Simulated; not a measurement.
# CaNiAg in the AlB2 type: lattice stability ahead of a resistivity run

Question: is the lattice of CaNiAg in the AlB2 type stable, and if so, what are its coupling constant and resistivity?

Method: DFT PBEsol, scalar-relativistic, plane waves, PAW; PAW set soft_1.

The structure was built from a prototype and need not be the compound's stable phase.

### Step 1. Starting point

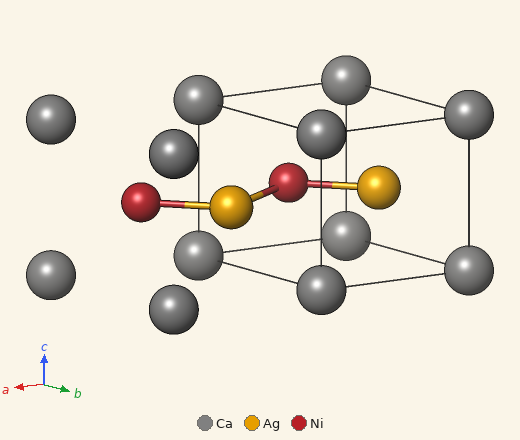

The cell as given, from a free direction (calcium grey, silver orange, nickel red). 2×1×1 cells are drawn. Some periodic images of atoms are drawn too.

### Step 2. Relaxation

Lattice constant and positions set the bands and the force constants, so the cell is relaxed first.

File input.yaml:

```yaml
crystal:
  lattice:
    - [4.28299, 0.0, 0.0]
    - [-2.1415, 3.70918, 0.0]
    - [0.0, 0.0, 4.49714]
  atoms:
    - { symbol: Ca, position: [0.0, 0.0, 0.0] }
    - { symbol: Ag, position: [0.33333333, 0.66666667, 0.5] }
    - { symbol: Ni, position: [0.66666667, 0.33333333, 0.5] }
kpoints:
  mp_grid: { grid: [9, 9, 8] }
hamiltonian:
  xc: pbesol
  pseudopotentials: { kind: paw, paw: { folder: soft_1 }, xc_functional: pbe }
scf:
  occupations: { method: gaussian, width: 0.1 }
output:
  forces: true
  stress: true
  eigenvalues: true
relax:
  adjacent_minimum: "off"
  f_tol: 0.005
  max_steps: 80
  cell: { stress_tol: 0.05 }
```

On the command line:

```bash
dft run input.yaml --threads 4 --pin off --max-ram 12288MiB --backend cpu --events-out ev --progress --plain --runs-dir out
```

Numbers of over 12 decimals in the logs are rounded to 6 here.

Log:

```text
Engine: dft, x86_64-unknown-linux-gnu
Pseudopotentials: kind: paw
Pseudopotential: Ca, paw, valence charge 10, recommended cutoff 420 eV (normal), soft_1/Ca.paw
Pseudopotential: Ag, paw, valence charge 19, recommended cutoff 420 eV (normal), soft_1/Ag.paw
Pseudopotential: Ni, paw, valence charge 18, recommended cutoff 420 eV (normal), soft_1/Ni.paw
Functional definition: PBEsol
  exchange = pbesol_x
  correlation = pbesol_c
Crystal: 3 atoms, lattice volume = 71.443 Å³
Basis set: ecut = 420 eV, 1413 PW (Γ), exchange–correlation on 60×60×64 points (8 copies of the dense FFT grid, shifted against one another)
Bands: 29, of which v1, the nominal top of the filled ones, is band 24 counted from 1 (23 counted from 0)
Symmetry: 12 space group operations
Space group: P-6m2 (ITA 187), of the structure as read, at distance tolerance 4.1e-5 Å
k-points: 60 of 648 (time reversal used)
Non-local potential: Ca, projectors of the file, l = 0: 3, l = 1: 2, l = 2: 2
Non-local potential: Ag, projectors of the file, l = 0: 3, l = 1: 2, l = 2: 2, l = 3: 1
Non-local potential: Ni, projectors of the file, l = 0: 3, l = 1: 2, l = 2: 3, l = 3: 1
PAW form: soft (Blöchl's): semilocal exchange-correlation on the pseudo side does not see the compensation charge
PAW frozen core: Ca, regenerated for the run's functional, and the local potential with it (the file was generated under x = pbe(κ = 0.804, μ = 0.219515), c = pbe(β = 0.066725))
PAW frozen core: Ag, regenerated for the run's functional, and the local potential with it (the file was generated under x = pbe(κ = 0.804, μ = 0.219515), c = pbe(β = 0.066725))
PAW frozen core: Ni, regenerated for the run's functional, and the local potential with it (the file was generated under x = pbe(κ = 0.804, μ = 0.219515), c = pbe(β = 0.066725))
PAW one-centre angular grid: Ca, 110 points (default); XC on 64 Gauss nodes
PAW one-centre angular grid: Ag, 590 points (default); XC on 64 Gauss nodes
PAW one-centre angular grid: Ni, 590 points (default); XC on 64 Gauss nodes
Initial density: superposition of atomic densities (chi_scale 0.1, normalization cell, long waves kept (reshape's long-wave potential 0.00 eV rms))
Initial wavefunctions: pseudopotential atomic-orbital guess
Functional: x = pbesol(κ = 0.804, μ = 0.123457), c = pbesol(β = 0.046)
SCF iter   1: F=—  HF=-15124.764742 eV  |F-HF|=—  |Δ(HF+E_count)|=         —  Δρ=1.79e-1  dr2=3.05e1  ethr=3.10e-3  ⟨swp⟩=7.3  Hψ=8355  notcnv=0
preconditioner: auto → Kerker (q_TF=auto, 2.544 Å⁻¹)  [metal: Δε(μ)=0.002 eV  Ē_g=4.014 eV  σ=0.100 eV  W_gap=0.01  n_scr=20 (ndim 8)  ℏωp=21.1 eV  f_vac=0.000  D(μ)=2.21/eV (n_scr^D=20)]
SCF iter   2: F=—  HF=-15121.886018 eV  |F-HF|=—  |Δ(HF+E_count)|=    2.88e0  Δρ=6.62e-2  dr2=5.69e0  ethr=3.10e-3  ⟨swp⟩=2.7  Hψ=3736  notcnv=0  defer=53
SCF iter   3: F=—  HF=-15120.916801 eV  |F-HF|=—  |Δ(HF+E_count)|=   9.69e-1  Δρ=2.14e-2  dr2=7.55e-1  ethr=3.10e-3  ⟨swp⟩=2.7  Hψ=2775  notcnv=0  defer=53
SCF iter   4: F=—  HF=-15120.753881 eV  |F-HF|=—  |Δ(HF+E_count)|=   1.63e-1  Δρ=1.29e-2  dr2=1.78e-1  ethr=1.61e-3  ⟨swp⟩=2.1  Hψ=2488  notcnv=0  defer=58
SCF iter   5: F=—  HF=-15120.722975 eV  |F-HF|=—  |Δ(HF+E_count)|=   3.09e-2  Δρ=6.41e-3  dr2=2.46e-2  ethr=3.78e-4  ⟨swp⟩=2.2  Hψ=2658  notcnv=0  defer=58
SCF iter   6: F=—  HF=-15120.719068 eV  |F-HF|=—  |Δ(HF+E_count)|=   3.91e-3  Δρ=2.05e-3  dr2=2.40e-3  ethr=5.23e-5  ⟨swp⟩=2.0  Hψ=2714  notcnv=0  defer=58
SCF iter   7: F=—  HF=-15120.719270 eV  |F-HF|=—  |Δ(HF+E_count)|=   2.02e-4  Δρ=1.19e-3  dr2=1.71e-3  ethr=5.11e-6  ⟨swp⟩=2.0  Hψ=2241  notcnv=0  defer=58
SCF iter   8: F=—  HF=-15120.718933 eV  |F-HF|=—  |Δ(HF+E_count)|=   3.37e-4  Δρ=4.85e-4  dr2=2.83e-4  ethr=3.63e-6  ⟨swp⟩=2.0  Hψ=1963  notcnv=0  defer=58
SCF iter   9: F=—  HF=-15120.718879 eV  |F-HF|=—  |Δ(HF+E_count)|=   5.32e-5  Δρ=1.13e-4  dr2=1.03e-5  ethr=6.02e-7  ⟨swp⟩=2.0  Hψ=2139  notcnv=0  defer=58
SCF iter  10: F=—  HF=-15120.718878 eV  |F-HF|=—  |Δ(HF+E_count)|=   1.74e-6  Δρ=2.36e-5  dr2=5.99e-7  ethr=2.18e-8  ⟨swp⟩=2.1  Hψ=2895  notcnv=0  defer=58
SCF iter  11: F=-15120.718878 eV  HF=-15120.718878 eV  |F-HF|=1.96e-8  |Δ(HF+E_count)|=   8.34e-8  Δρ=9.33e-6  dr2=9.43e-8  ethr=2.13e-10  ⟨swp⟩=9.2  Hψ=8441  notcnv=0
SCF 1 converged in 11 iterations: F = -15120.718878 eV  dr2 = 9.43e-8
  greatest PAW one-centre occupation: 1.001 electrons in one spin orbital (limit 2), on the Ag atom at site 1 (counted from 0), in its partial waves of l = 0
relax step   1: F+E_penalty+E_count = -15120.71887776 eV  Δ(F+E_penalty+E_count) = +0.000e0 eV  max|allowed force component| = 7.401e-17 eV/Å  Δτ_max = 0.0000 Å  P = -5.833 GPa  Ω = 71.443 Å³  (11 SCF iters, dr2 threshold 1.00e-7 eV, accepted)
Crystal: 3 atoms, lattice volume = 66.175 Å³
Basis set: ecut = 420 eV, 1269 PW (Γ), exchange–correlation on 60×60×64 points (8 copies of the dense FFT grid, shifted against one another)
Initial density: handed on by an earlier stage of this run
Initial wavefunctions: those handed on with the density
iter 1 solved again at ethr=2.17e-4 eV; its pass at ethr=3.10e-3 eV (dr2=1.02e-1 eV) is discarded
SCF iter   1: F=—  HF=-15120.935518 eV  |F-HF|=—  |Δ(HF+E_count)|=         —  Δρ=9.30e-3  dr2=1.02e-1  ethr=2.17e-4  ⟨swp⟩=1.0  Hψ=10051  notcnv=0
preconditioner: auto → Kerker (q_TF=auto, 2.577 Å⁻¹)  [metal: Δε(μ)=0.075 eV  Ē_g=9.521 eV  σ=0.100 eV  W_gap=0.40  n_scr=20 (ndim 8)  ℏωp=24.6 eV  f_vac=0.000  D(μ)=1.40/eV (n_scr^D=8)]
SCF iter   2: F=—  HF=-15120.916490 eV  |F-HF|=—  |Δ(HF+E_count)|=   1.90e-2  Δρ=3.86e-3  dr2=2.33e-2  ethr=2.17e-4  ⟨swp⟩=2.0  Hψ=2406  notcnv=0
SCF iter   3: F=—  HF=-15120.910422 eV  |F-HF|=—  |Δ(HF+E_count)|=   6.07e-3  Δρ=1.45e-3  dr2=3.39e-3  ethr=4.95e-5  ⟨swp⟩=2.0  Hψ=2083  notcnv=0
SCF iter   4: F=—  HF=-15120.909352 eV  |F-HF|=—  |Δ(HF+E_count)|=   1.07e-3  Δρ=4.99e-4  dr2=2.05e-4  ethr=7.22e-6  ⟨swp⟩=2.0  Hψ=2485  notcnv=0
SCF iter   5: F=—  HF=-15120.909312 eV  |F-HF|=—  |Δ(HF+E_count)|=   4.06e-5  Δρ=1.88e-4  dr2=2.34e-5  ethr=4.37e-7  ⟨swp⟩=2.5  Hψ=2950  notcnv=0
SCF iter   6: F=—  HF=-15120.909308 eV  |F-HF|=—  |Δ(HF+E_count)|=   3.62e-6  Δρ=5.48e-5  dr2=2.67e-6  ethr=4.99e-8  ⟨swp⟩=2.0  Hψ=2327  notcnv=0
SCF iter   7: F=—  HF=-15120.909308 eV  |F-HF|=—  |Δ(HF+E_count)|=   2.69e-7  Δρ=3.72e-5  dr2=7.64e-7  ethr=5.69e-9  ⟨swp⟩=2.3  Hψ=2736  notcnv=0
SCF iter   8: F=-15120.909308 eV  HF=-15120.909308 eV  |F-HF|=1.66e-8  |Δ(HF+E_count)|=   4.93e-9  Δρ=6.44e-6  dr2=4.27e-8  ethr=6.38e-10  ⟨swp⟩=7.3  Hψ=7644  notcnv=0
SCF 2 converged in 8 iterations: F = -15120.909308 eV  dr2 = 4.27e-8
[...]
SCF iter   2: F=—  HF=-15121.009383 eV  |F-HF|=—  |Δ(HF+E_count)|=   1.11e-2  Δρ=3.23e-3  dr2=1.50e-2  ethr=1.20e-4  ⟨swp⟩=2.1  Hψ=2235  notcnv=0
SCF iter   3: F=—  HF=-15121.005658 eV  |F-HF|=—  |Δ(HF+E_count)|=   3.73e-3  Δρ=1.15e-3  dr2=1.42e-3  ethr=3.20e-5  ⟨swp⟩=2.0  Hψ=2665  notcnv=0
SCF iter   4: F=—  HF=-15121.005218 eV  |F-HF|=—  |Δ(HF+E_count)|=   4.39e-4  Δρ=3.90e-4  dr2=1.28e-4  ethr=3.01e-6  ⟨swp⟩=2.1  Hψ=2667  notcnv=0
SCF iter   5: F=—  HF=-15121.005195 eV  |F-HF|=—  |Δ(HF+E_count)|=   2.33e-5  Δρ=1.79e-4  dr2=1.41e-5  ethr=2.73e-7  ⟨swp⟩=2.2  Hψ=2528  notcnv=0
SCF iter   6: F=—  HF=-15121.005193 eV  |F-HF|=—  |Δ(HF+E_count)|=   2.02e-6  Δρ=5.58e-5  dr2=2.01e-6  ethr=3.01e-8  ⟨swp⟩=2.4  Hψ=3118  notcnv=0
SCF iter   7: F=-15121.005193 eV  HF=-15121.005193 eV  |F-HF|=1.45e-7  |Δ(HF+E_count)|=   1.11e-7  Δρ=2.05e-5  dr2=2.44e-7  ethr=6.38e-10  ⟨swp⟩=7.5  Hψ=9047  notcnv=0
SCF 3 converged in 7 iterations: F = -15121.005193 eV  dr2 = 2.44e-7
relax step   3: F+E_penalty+E_count = -15121.00519278 eV  Δ(F+E_penalty+E_count) = -9.589e-2 eV  max|allowed force component| = 8.943e-17 eV/Å  Δτ_max = 0.0000 Å  P = -0.471 GPa  Ω = 62.328 Å³  energy of the carried Pulay correction = +1.656e-3 eV  (7 SCF iters, dr2 threshold 3.00e-7 eV, accepted)
[...]
relax step   4: F+E_penalty+E_count = -15121.04304615 eV  Δ(F+E_penalty+E_count) = -3.785e-2 eV  max|allowed force component| = 3.547e-17 eV/Å  Δτ_max = 0.0000 Å  P = +0.858 GPa  Ω = 59.861 Å³  energy of the carried Pulay correction = +2.086e-3 eV  (8 SCF iters, dr2 threshold 3.00e-7 eV, accepted)
[...]
relax step   5: F+E_penalty+E_count = -15121.04840235 eV  Δ(F+E_penalty+E_count) = -5.356e-3 eV  max|allowed force component| = 2.776e-17 eV/Å  Δτ_max = 0.0000 Å  P = +0.289 GPa  Ω = 59.957 Å³  energy of the carried Pulay correction = +2.031e-3 eV  (7 SCF iters, dr2 threshold 3.00e-7 eV, accepted)
[...]
relax step   6: F+E_penalty+E_count = -15121.04947204 eV  Δ(F+E_penalty+E_count) = -1.070e-3 eV  max|allowed force component| = 1.203e-16 eV/Å  Δτ_max = 0.0000 Å  P = +0.014 GPa  Ω = 59.915 Å³  energy of the carried Pulay correction = +2.015e-3 eV  (6 SCF iters, dr2 threshold 3.00e-7 eV, accepted)
Basis set: ecut = 420 eV, 1183 PW (Γ), exchange–correlation on 60×60×54 points (8 copies of the dense FFT grid, shifted against one another)
Initial wavefunctions: pseudopotential atomic-orbital guess (no wavefunctions were taken with the density)
iter 1 solved again at ethr=2.09e-5 eV; its pass at ethr=3.10e-3 eV (dr2=9.85e-3 eV) is discarded
SCF iter   1: F=—  HF=-15121.047749 eV  |F-HF|=—  |Δ(HF+E_count)|=         —  Δρ=2.46e-4  dr2=8.26e-6  ethr=2.09e-5  ⟨swp⟩=1.7  Hψ=10336  notcnv=0
eigensolver tolerance schedule: the retry pair's looser diagonalisation over-reported the residual by 1190.59 of it (diagonalisation noise at an unbounded share of the residual, at the tolerance the schedule requests for it); recorded, not acted on — ethr = c·dr2/N_el stays at c = 1.0e-1
preconditioner: auto → Kerker (q_TF=auto, 2.620 Å⁻¹)  [metal: Δε(μ)=0.080 eV  Ē_g=9.865 eV  σ=0.100 eV  W_gap=0.43  n_scr=20 (ndim 8)  ℏωp=25.8 eV  f_vac=0.000  D(μ)=1.44/eV (n_scr^D=8)]
SCF iter   2: F=—  HF=-15121.047781 eV  |F-HF|=—  |Δ(HF+E_count)|=   3.18e-5  Δρ=1.94e-4  dr2=1.05e-5  ethr=1.76e-8  ⟨swp⟩=2.5  Hψ=3242  notcnv=0
SCF iter   3: F=—  HF=-15121.047775 eV  |F-HF|=—  |Δ(HF+E_count)|=   6.72e-6  Δρ=4.73e-5  dr2=6.94e-7  ethr=1.76e-8  ⟨swp⟩=2.0  Hψ=2039  notcnv=0
SCF iter   4: F=—  HF=-15121.047777 eV  |F-HF|=—  |Δ(HF+E_count)|=   2.43e-6  Δρ=1.24e-5  dr2=5.95e-8  ethr=1.48e-9  ⟨swp⟩=2.0  Hψ=2487  notcnv=0
SCF iter   5: F=—  HF=-15121.047777 eV  |F-HF|=—  |Δ(HF+E_count)|=   3.37e-8  Δρ=5.53e-6  dr2=1.71e-8  ethr=1.27e-10  ⟨swp⟩=2.0  Hψ=3135  notcnv=0
SCF iter   6: F=—  HF=-15121.047777 eV  |F-HF|=—  |Δ(HF+E_count)|=  4.38e-10  Δρ=1.46e-6  dr2=1.25e-9  ethr=3.65e-11  ⟨swp⟩=1.1  Hψ=1766  notcnv=0
SCF iter   7: F=—  HF=-15121.047777 eV  |F-HF|=—  |Δ(HF+E_count)|=  8.19e-11  Δρ=2.80e-7  dr2=3.41e-11  ethr=2.66e-12  ⟨swp⟩=2.0  Hψ=2043  notcnv=0
SCF iter   8: F=-15121.047777 eV  HF=-15121.047777 eV  |F-HF|=3.64e-12  |Δ(HF+E_count)|=  1.09e-11  Δρ=7.60e-8  dr2=3.00e-12  ethr=1.00e-12  ⟨swp⟩=5.0  Hψ=7053  notcnv=0
SCF 7 converged in 8 iterations: F = -15121.047777 eV  dr2 = 3.00e-12
relax step   7: F+E_penalty+E_count = -15121.04777705 eV  Δ(F+E_penalty+E_count) = +1.695e-3 eV  max|allowed force component| = 7.710e-17 eV/Å  Δτ_max = 0.0000 Å  P = +0.012 GPa  Ω = 59.915 Å³  stress off target by 3.05e-2 GPa  SCF on the basis re-selected at this cell (its energy is not comparable with the rows above)  (8 SCF iters)
basis re-selected at this cell: Δ(F+E_penalty+E_count) = +1.695e-3 eV, ΔP = -0.003 GPa vs the last step (what re-selecting the basis moved, of the pressure what is left beyond the Pulay correction that the steps carried, after the strain that the cell walked since its last selection, with what the two solves' SCF thresholds leave and, on support functions, any second-order correction that the steps lacked; it is no measure of the basis error at this ecutwfc). The dense FFT grid was sized anew with the basis: this SCF ran on 30×30×27 points, the steps before it on 30×30×32, so part of this shift can come from that change (see relax.cell in the input reference). [rest of the remark cut]
SCF converged after 8 iterations
Free energy (F): -15121.047777 eV
Harris-Foulkes:  -15121.047777 eV  (|F-HF|=3.64e-12)
Internal energy: -15121.040585 eV  (E = F + TS)
E sigma→0 (E₀):  -15121.044181 eV
Entropy (-TS):   -0.007192 eV (-2.397 meV/atom)
Fermi energy:    11.369877 eV
--- Per-component energies (eV) ---
  E_band       = -841.523165
  E_kinetic    = 1064.481904
  E_local      = -7380.507448  (includes V_loc(G=0)·N_el)
  E_nonlocal   = 14.186153
  E_hartree    = 3572.680213
  E_xc         = -395.819164
  E_vxc        = -502.919425  (∫ρ·V_xc dr)
  E_paw        = -6360.023402  (= ΣΔE_a)
  E_vpaw       = -1182.126000  (= ΣTr[D̂ρ^β])
  E_aug_tail   = 0.001251  (compensation charges beyond the density's cutoff)
  E_ewald      = -5636.678915
  E_core_change = 0.638824  (= ΣΔE_core)
  E_smearing   = -0.007192  (= −TS)
  E_closure    = -0.000000  (closes the sum)
  Σ components = -15121.047777   (vs F -15121.047777, Δ=0.00e0)
--- Forces (eV/Å), atoms counted from 1 ---
  atom   1  Ca     0.00000000    -0.00000000     0.00000000
  atom   2  Ag    -0.00000000     0.00000000     0.00000000
  atom   3  Ni     0.00000000    -0.00000000     0.00000000
  max |Σ_I F_I| component: 4.63e-17 eV/Å
--- Stress (GPa, compression-positive) ---
        0.030548       0.000000       0.000000
        0.000000       0.030548       0.000000
        0.000000       0.000000      -0.026162
  P = ⅓ Tr σ = 0.0116 GPa (0.116 kbar)
--- Band table (eV; the first three rows and the last of 60) ---
  k-point 0: bands = [... 20 lower, 10.2322, 10.5934, 10.5934, 13.4695, 13.4695, 14.0040, 15.9582, 16.2488, ... 1 higher]
  k-point 1: bands = [... 20 lower, 10.2744, 10.5722, 10.5722, 13.6612, 13.6865, 13.6865, 15.6302, 16.0331, ... 1 higher]
  k-point 2: bands = [... 20 lower, 10.3386, 10.5240, 10.5240, 12.3828, 14.2711, 14.2711, 15.6506, 15.6506, ... 1 higher]
  k-point 59: bands = [... 20 lower, 10.5920, 10.7032, 10.9282, 10.9868, 12.1692, 12.5686, 12.6072, 16.3450, ... 1 higher]
--- Relaxed structure (6 steps of the walk, 6 accepted, 1 SCFs on fresh bases) ---
  F+E_penalty+E_count = -15121.04777705 eV   max|allowed force component| = 7.710e-17 eV/Å   (the final SCF, on the basis selected at the relaxed cell)
  cell:  # Å, volume = 59.9155 Å³
    - [4.293956, 2.8941419752889664e-6, 0.0]
    - [-2.146981, 3.718674, 0.0]
    - [0.0, 0.0, 3.752263]
  atoms:
    - { symbol: Ca, position: [0, 0, 0.0] }
    - { symbol: Ag, position: [0.333333, 0.666667, 0.5] }
    - { symbol: Ni, position: [0.666667, 0.333333, 0.5] }
```

It took 38 s on 4 threads of Intel Xeon Platinum 8259CL at 2.50GHz (Skylake/Cascade Lake), shared host; peak memory 0.64 GiB.

This run has no spin polarisation, although Ni can carry a moment.

The steps of the relaxation:

```
step  energy less that of the first step (eV)  largest force component (eV/Å)  pressure (GPa)  volume (Å³)
   1                                   0.0000                          0.0000           -5.83        71.44
   2                                  -0.1904                          0.0000           -3.00        66.17
   3                                  -0.2863                          0.0000           -0.47        62.33
   4                                  -0.3242                          0.0000            0.86        59.86
   5                                  -0.3295                          0.0000            0.29        59.96
   6                                  -0.3306                          0.0000            0.01        59.92
  7*                                  -0.3289                          0.0000            0.01        59.92
```

Relaxation steps marked * repeat the geometry before them on a plane-wave basis chosen anew for their cell, so energy and pressure can jump there.

Forces are held to the 12 operations that the run works with; a distortion that breaks them can't arise in this run.

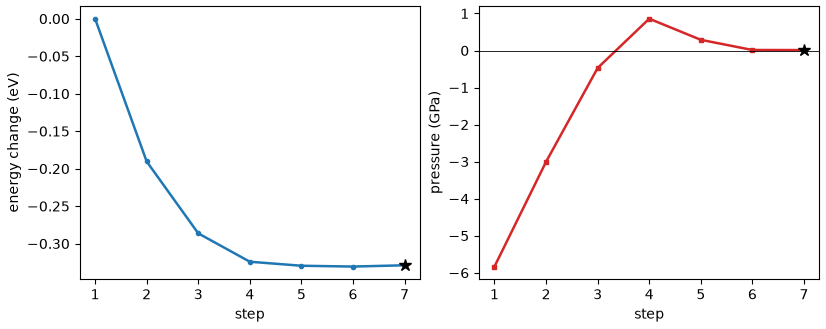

Energy and pressure along the relaxation. Stars mark steps on a basis chosen anew.

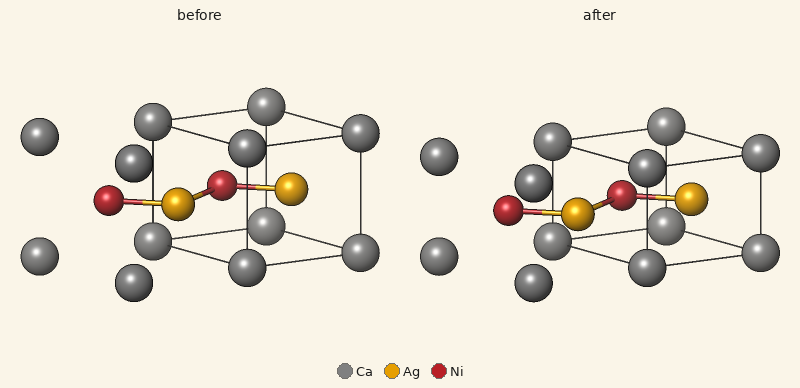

Before and after, at one scale.

```
     cell as run  before  after   change
           a (Å)   4.283  4.294   +0.3 %
           b (Å)   4.283  4.294   +0.3 %
           c (Å)   4.497  3.752  -16.6 %
volume (Å³/atom)   23.81  19.97  -16.1 %
```

The relaxed structure:

```
Ca Ag Ni
1.0
     4.29396    0.00000    0.00000
    -2.14698    3.71867    0.00000
     0.00000    0.00000    3.75226
Ca Ag Ni
1 1 1
Direct
  0.00000 0.00000 0.00000
  0.33333 0.66667 0.50000
  0.66667 0.33333 0.50000
```

Numbers from this step:

- pressure: 0.01164 GPa
- volume per atom: 19.97 Å³/atom
- metallic on mesh: yes
- gap on the k-mesh: 0 eV

The largest force is now zero by symmetry and the largest stress component 0.031 GPa.

### Step 3. Relaxing cell and atoms

The relaxation is repeated from the new cell as a check.

input.yaml, the sections that differ from step 2:

```yaml
crystal:
  lattice:
    - [4.2939563382, 2.8941e-06, 0.0]
    - [-2.1469806755, 3.7186738245, 0.0]
    - [0.0, 0.0, 3.752262613]
  atoms:
    - { symbol: Ca, position: [0.0, 0.0, 0.0] }
    - { symbol: Ag, position: [0.3333333333, 0.6666666667, 0.5] }
    - { symbol: Ni, position: [0.6666666667, 0.3333333333, 0.5] }
# kpoints, hamiltonian, scf, output, relax: as in step 2
```

Log:

```text
[the first part of the log is left out]
  E_paw        = -6360.023372  (= ΣΔE_a)
  E_vpaw       = -1182.125935  (= ΣTr[D̂ρ^β])
  E_aug_tail   = 0.001251  (compensation charges beyond the density's cutoff)
  E_ewald      = -5636.678915
  E_core_change = 0.638824  (= ΣΔE_core)
  E_smearing   = -0.007192  (= −TS)
  E_closure    = -0.000000  (closes the sum)
  Σ components = -15121.047777   (vs F -15121.047777, Δ=0.00e0)
[...]
--- Stress (GPa, compression-positive) ---
        0.030545       0.000000       0.000000
        0.000000       0.030545      -0.000000
        0.000000      -0.000000      -0.026162
  P = ⅓ Tr σ = 0.0116 GPa (0.116 kbar)
--- Band table (eV; the first three rows and the last of 60) ---
[...]
--- Relaxed structure (1 steps of the walk, 1 accepted, 1 SCFs on fresh bases) ---
[...]
cell:  # Å, volume = 59.9155 Å³
    - [4.293956, 2.8941207145598264e-6, 0.0]
    - [-2.146981, 3.718674, 0.0]
    - [0.0, 0.0, 3.752262613]
  atoms:
    - { symbol: Ca, position: [0.0, 0.0, 0.0] }
    - { symbol: Ag, position: [0.333333, 0.666667, 0.5] }
    - { symbol: Ni, position: [0.666667, 0.333333, 0.5] }
```

The job ended after 6.7 s (4 threads; peak memory 0.61 GiB).

Little changed from the start: no atom moved by 0.005 Å and no cell edge by 0.1 %.

The largest force is now zero by symmetry and the largest stress component 0.031 GPa.

### Step 4. Tight relaxation

No force is left; the cell is relaxed once more with another smearing and tight thresholds.

Changes to input.yaml since step 3:

```diff
@@ -15,3 +15,3 @@
 scf:
-  occupations: { method: gaussian, width: 0.1 }
+  occupations: { method: methfessel_paxton, width: 0.2 }
 output:
@@ -22,4 +22,4 @@
   adjacent_minimum: "off"
-  f_tol: 0.005
-  max_steps: 80
-  cell: { stress_tol: 0.05 }
+  f_tol: 0.001
+  max_steps: 60
+  cell: { stress_tol: 0.01 }
```

Log:

```text
[the first part of the log is left out]
  E_paw        = -6360.041312  (= ΣΔE_a)
  E_vpaw       = -1182.158862  (= ΣTr[D̂ρ^β])
  E_aug_tail   = 0.001275  (compensation charges beyond the density's cutoff)
  E_ewald      = -5637.055014
  E_core_change = 0.638824  (= ΣΔE_core)
  E_smearing   = 0.002594  (= −TS)
  E_closure    = -0.000000  (closes the sum)
  Σ components = -15121.043316   (vs F -15121.043316, Δ=0.00e0)
[...]
--- Stress (GPa, compression-positive) ---
        0.003622      -0.000000       0.000000
       -0.000000       0.003622      -0.000000
        0.000000      -0.000000      -0.003146
  P = ⅓ Tr σ = 0.0014 GPa (0.014 kbar)
--- Band table (eV; the first three rows and the last of 60) ---
[...]
--- Relaxed structure (2 steps of the walk, 2 accepted, 1 SCFs on fresh bases) ---
[...]
cell:  # Å, volume = 59.9068 Å³
    - [4.293930, 2.894103297375095e-6, 0]
    - [-2.146968, 3.718651, 0]
    - [0, 0, 3.751764]
  atoms:
    - { symbol: Ca, position: [0, 0, 0] }
    - { symbol: Ag, position: [0.333333, 0.666667, 0.5] }
    - { symbol: Ni, position: [0.666667, 0.333333, 0.5] }
```

It took 12 s on 4 threads; peak memory 0.62 GiB.

Little changed from the start: no atom moved by 0.005 Å and no cell edge by 0.1 %.

This step gave:

- pressure: 0.001366 GPa

The largest force is now zero by symmetry and the largest stress component 0.0036 GPa, small enough for phonons.

(Continued in part 2 of 2.)

[Logs are printed without paths, hosts, clocks, repeated set-up lines and the standing remarks that a program may print on its own settings, such as how far it seeks lower states.]

[Hosts, paths, dates, database ids (printed as entryN), source tags and the programs' standing remarks are cut or masked in the printed files.]
